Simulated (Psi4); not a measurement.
**Run report: PH2, single-point calculation**

- system: PH2, multiplicity 2
- method: MP2/def2-SVP, UHF (Psi4 1.11)

The geometry comes from this level: PBE0-D4/def2-TZVP.

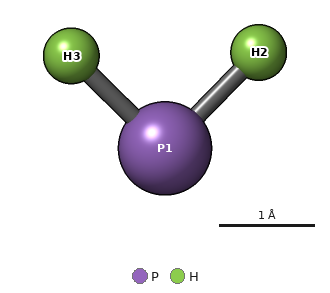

*The structure (ball-and-stick view, seen at a tilt; atoms are numbered from 1 in the order of the input).*

Bond lengths as drawn: H–P 1.42 Å.

### Summary

| quantity | value |
| --- | --- |
| outcome | converged |
| total energy | −341.869300 hartree |
| SCF energy | −341.763548 hartree |
| MP2 energy | −341.869300 hartree |
| correlation energy | −0.105752 hartree |
| basis functions | 28 |
| ⟨S²⟩ | 0.763 |
| hardware | 1 thread of Intel Xeon @ 2.50GHz (Skylake/Cascade Lake), 16 GiB of memory available, shared host |
| wall time | 2.1 s |
| peak memory | 0.19 GiB |

### Input (job.py)
```python
import psi4

psi4.set_memory('1600 MB')
psi4.set_num_threads(1)
psi4.set_output_file('output.dat', False)

m = psi4.geometry("""
0 2
P      0.99348572    -0.58462457     0.48794618
H      0.21663820     1.98702812     0.33400909
H     -1.21012392    -1.40240355    -0.82197417
units bohr
symmetry c1
""")

psi4.set_options({
    'reference': 'uhf',
    'puream': True,
    'scf_type': 'df',
    'num_frozen_docc': 5,
    'maxiter': 100,
})

e = psi4.energy('mp2/def2-SVP')
print('E =', round(e, 9))
```

Launch command:
```bash
python job.py
```

### Output
```
Psi4 1.11 release

   => Loading Basis Set <=

    Name: DEF2-SVP
    Role: ORBITAL
    Keyword: BASIS

         ---------------------------------------------------------
                                   SCF
                              UHF Reference
                        1 Threads,   1525 MiB Core
         ---------------------------------------------------------

  ==> Geometry <==

    Molecular point group: c1
    Full point group: Cs

    Geometry (in Bohr), charge = 0, multiplicity = 2:

       Center              X                  Y                   Z               Mass
    ------------   -----------------  -----------------  -----------------  -----------------
         P            0.101316944322    -0.053817661442    -0.000000000000    30.973761998420
         H           -0.652724852062     2.529205223531     0.000000000000     1.007825032230
         H           -2.461076472049    -0.875212334372    -0.000000000000     1.007825032230

  Running in c1 symmetry.

  Rotational constants: A =      9.02270  B =      8.03923  C =      4.25131 [cm^-1]
  Rotational constants: A = 270493.81645  B = 241010.12881  C = 127451.11773 [MHz]
  Nuclear repulsion =   11.408385686419805

  Charge       = 0
  Multiplicity = 2
  Electrons    = 17
  Nalpha       = 9
  Nbeta        = 8

  ==> Algorithm <==

  SCF Algorithm Type is DF.
  DIIS enabled.
  MOM disabled.
  Fractional occupation disabled.
  Guess Type is SAD.
  Energy threshold   = 1.00e-08
  Density threshold  = 1.00e-08
  Integral threshold = 1.00e-12

  ==> Primary Basis <==

  Basis Set: DEF2-SVP
    Blend: DEF2-SVP
    Number of shells: 14
    Number of basis functions: 28
    Number of Cartesian functions: 29
    Spherical Harmonics?: true
    Max angular momentum: 2

   => Loading Basis Set <=

    Name: (DEF2-SVP AUX)
    Role: JKFIT
    Keyword: DF_BASIS_SCF

  ==> Integral Setup <==

  DFHelper Memory: AOs need 0.001 GiB; user supplied 1.118 GiB.
  SCF_SUBTYPE=INCORE selected. In-core MEM_DF algorithm will be used.
  Using in-core AOs.

  ==> MemDFJK: Density-Fitted J/K Matrices <==

    J tasked:                   Yes
    K tasked:                   Yes
    wK tasked:                   No
    Memory [MiB]:              1144
    Algorithm:                 Core
    Schwarz Cutoff:           1E-12
    Mask sparsity (%):       0.0000
    Fitting Condition:        1E-10

   => Auxiliary Basis Set <=

  Basis Set: (DEF2-SVP AUX)
    Blend: DEF2-UNIVERSAL-JKFIT
    Number of shells: 50
    Number of basis functions: 164
    Number of Cartesian functions: 195
    Spherical Harmonics?: true
    Max angular momentum: 4

  Minimum eigenvalue in the overlap matrix is 2.9477934628E-02.
  Reciprocal condition number of the overlap matrix is 8.1261214640E-03.
    Using symmetric orthogonalization.

  ==> Pre-Iterations <==

  SCF Guess: Superposition of Atomic Densities via on-the-fly atomic UHF (no occupation information).

   -------------------------
    Irrep   Nso     Nmo
   -------------------------
     A         28      28
   -------------------------
    Total      28      28
   -------------------------

  ==> Iterations <==

                           Total Energy        Delta E     RMS |[F,P]|

   @DF-UHF iter SAD:  -341.27387210777641   -3.41274e+02   0.00000e+00
   @DF-UHF iter   1:  -341.74395608781418   -4.70084e-01   4.59283e-03 ADIIS/DIIS
   @DF-UHF iter   2:  -341.76144966985117   -1.74936e-02   1.42546e-03 ADIIS/DIIS
   @DF-UHF iter   3:  -341.76322932339758   -1.77965e-03   4.89510e-04 ADIIS/DIIS
   @DF-UHF iter   4:  -341.76352545744601   -2.96134e-04   1.20715e-04 ADIIS/DIIS
   @DF-UHF iter   5:  -341.76354508015618   -1.96227e-05   3.89225e-05 DIIS
   @DF-UHF iter   6:  -341.76354746472265   -2.38457e-06   1.56584e-05 DIIS
   @DF-UHF iter   7:  -341.76354796947834   -5.04756e-07   6.72311e-06 DIIS
   @DF-UHF iter   8:  -341.76354809291161   -1.23433e-07   2.38541e-06 DIIS
   @DF-UHF iter   9:  -341.76354810787439   -1.49628e-08   4.01579e-07 DIIS
   @DF-UHF iter  10:  -341.76354810813689   -2.62503e-10   7.57099e-08 DIIS
   @DF-UHF iter  11:  -341.76354810814553   -8.64020e-12   2.12210e-08 DIIS
   @DF-UHF iter  12:  -341.76354810814638   -8.52651e-13   3.45561e-09 DIIS
  Energy and wave function converged.

  ==> Post-Iterations <==

   @Spin Contamination Metric:   1.323988169E-02
   @S^2 Expected:                7.500000000E-01
   @S^2 Observed:                7.632398817E-01
   @S   Expected:                5.000000000E-01
   @S   Observed:                5.000000000E-01

    Orbital Energies [Eh]
    ---------------------

    Alpha Occupied:

       1A    -79.927774     2A     -7.498411     3A     -5.407529
       4A     -5.394030     5A     -5.392250     6A     -0.852490
       7A     -0.519821     8A     -0.427270     9A     -0.374980

    Alpha Virtual:

      10A      0.173800    11A      0.186218    12A      0.430851
      13A      0.480905    14A      0.549339    15A      0.716939
      16A      0.717323    17A      0.725855    18A      0.732202
      19A      0.853107    20A      0.868336    21A      1.035119
      22A      1.207008    23A      1.733717    24A      1.763612
      25A      1.857736    26A      1.938074    27A      2.413401
      28A      2.471290

    Beta Occupied:

       1A    -79.920723     2A     -7.490175     3A     -5.389176
       4A     -5.388729     5A     -5.375690     6A     -0.783067
       7A     -0.514316     8A     -0.403538

    Beta Virtual:

       9A      0.053395    10A      0.182667    11A      0.206038
      12A      0.464812    13A      0.482191    14A      0.590636
      15A      0.734788    16A      0.795078    17A      0.797607
      18A      0.815061    19A      0.861129    20A      0.876102
      21A      1.080715    22A      1.210789    23A      1.730480
      24A      1.770143    25A      1.865133    26A      1.936603
      27A      2.416061    28A      2.474141

    Final Occupation by Irrep:
              A
    DOCC [     8 ]
    SOCC [     1 ]
    NA   [     9 ]
    NB   [     8 ]

  @DF-UHF Final Energy:  -341.76354810814638

   => Energetics <=

    Nuclear Repulsion Energy =             11.4083856864198054
    One-Electron Energy =                -495.2838961933163091
    Two-Electron Energy =                 142.1119623987501086
    Total Energy =                       -341.7635481081463809

  UHF NO Occupations:
  HONO-2 :    7  A 1.9993188
  HONO-1 :    8  A 1.9942271
  HONO-0 :    9  A 1.0000000
  LUNO+0 :   10  A 0.0057729
  LUNO+1 :   11  A 0.0006812
  LUNO+2 :   12  A 0.0001818
  LUNO+3 :   13  A 0.0000009

Computation Completed

Properties will be evaluated at   0.000000,   0.000000,   0.000000 [a0]

Properties computed using the SCF density matrix

 Multipole Moments:

 ------------------------------------------------------------------------------------
     Multipole            Electronic (a.u.)      Nuclear  (a.u.)        Total (a.u.)
 ------------------------------------------------------------------------------------

 L = 1.  Multiply by 2.5417464519 to convert [e a0] to [Debye]
 Dipole X            :          1.3245902           -1.5940472           -0.2694569
 Dipole Y            :         -0.7036000            0.8467280            0.1431280
 Dipole Z            :          0.0000000            0.0000000            0.0000000
 Magnitude           :                                                    0.3051109

 ------------------------------------------------------------------------------------

	total time  =          1 seconds =       0.02 minutes

  //>>>>>>>>>>>>>>>>>>>>>>>>>>>>>>>>>>>//
  //               DFMP2               //
  //<<<<<<<<<<<<<<<<<<<<<<<<<<<<<<<<<<<//

   => Loading Basis Set <=

    Name: (DEF2-SVP AUX)
    Role: RIFIT
    Keyword: DF_BASIS_MP2

	 --------------------------------------------------------
	                          DF-MP2
	      2nd-Order Density-Fitted Moller-Plesset Theory
	              UMP2 Wavefunction,   1 Threads

	 --------------------------------------------------------

	 --------------------------------------------------------
	                 NBF =    28, NAUX =    90
	 --------------------------------------------------------
	   CLASS    FOCC     OCC    AOCC    AVIR     VIR    FVIR
	   ALPHA       5       9       4      19      19       0
	    BETA       5       8       3      20      20       0
	 --------------------------------------------------------

	-----------------------------------------------------------
	 ==================> DF-MP2 Energies <====================
	-----------------------------------------------------------
	 Reference Energy          =    -341.7635481081463809 [Eh]
	 Singles Energy            =      -0.0000000000000000 [Eh]
	 Same-Spin Energy          =      -0.0182430745852186 [Eh]
	 Opposite-Spin Energy      =      -0.0875088541545124 [Eh]
	 Correlation Energy        =      -0.1057519287397309 [Eh]
	 Total Energy              =    -341.8693000368861021 [Eh]
	-----------------------------------------------------------
	 ================> DF-SCS-MP2 Energies <==================
	-----------------------------------------------------------
	 SCS Same-Spin Scale       =       0.3333333333333333 [-]
	 SCS Opposite-Spin Scale   =       1.2000000000000000 [-]
	 SCS Same-Spin Energy      =      -0.0060810248617395 [Eh]
	 SCS Opposite-Spin Energy  =      -0.1050106249854149 [Eh]
	 SCS Correlation Energy    =      -0.1110916498471544 [Eh]
	 SCS Total Energy          =    -341.8746397579935206 [Eh]
	-----------------------------------------------------------

	total time  =          0 seconds =       0.00 minutes
```

### Standard output
```
E = -341.869300037
```
